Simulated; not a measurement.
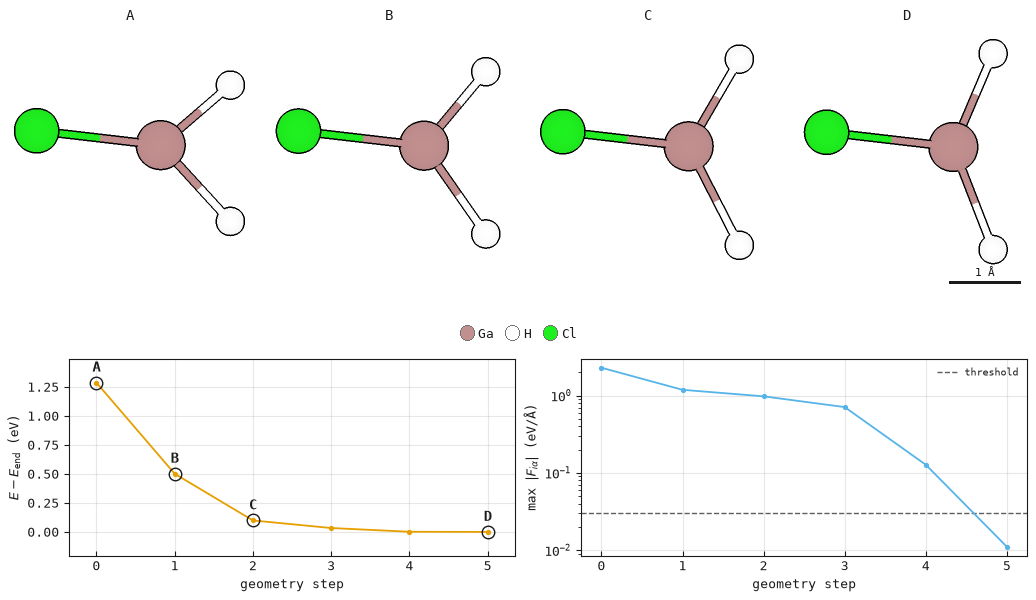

Frames of a relaxation of GaH₂Cl, marked on the history of the run. The picture is a ball-and-stick view, seen at a tilt.

The run was meant to prepare an end point of a later path (reaction) calculation, from a guessed geometry; whether the relaxed structure still is that end point isn't judged here.

Method: RHF/def2-SVP. Set-up: no spin polarisation; force threshold 0.03 eV/Å; at most 50 steps.

> Describe the path.

The energy falls by 1.287 eV in 5 geometry steps. Largest force component: 2.3 eV/Å at the start, 0.011 eV/Å at the end. The largest moves after the best rigid fit, 0.49 Å, are those of H atoms. Largest moves by element: H 0.49 Å, Ga 0.27 Å, Cl 0.22 Å. Some distances before and after: Cl–Ga 2.124 → 2.170 Å, Ga–H 1.542 → 1.560 Å. Among the angles between lasting bonds that change: H–Ga–H 78.6° → 128.2°, H–Ga–Cl 140.7° → 115.9°. From step 0 to 1: H atoms move most (0.20 Å), energy −0.785 eV. From step 1 to 2: H atoms move most (0.20 Å), energy −0.403 eV. From step 2 to 5: H atoms move most (0.11 Å), energy −0.099 eV.

| step | E − E(0), eV | largest force component, eV/Å |
| --- | --- | --- |
| 0 | 0.0000 | 2.2906 |
| 1 | -0.7855 | 1.1861 |
| 2 | -1.1880 | 0.9766 |
| 3 | -1.2533 | 0.7088 |
| 4 | -1.2854 | 0.1271 |
| 5 | -1.2871 | 0.0110 |

Limits of the set-up: Hartree-Fock leaves out electron correlation.

The run behind this (4 atoms in its input) took 8.8 s of wall time on one thread of Arm Neoverse N1, with a peak memory of 0.1 GiB. Launch command: `dft run input.yaml --threads 1 --pin off --max-ram 2048MiB --backend cpu --events-out ev --progress --plain --runs-dir out`. The host was shared, and the program was a development build.
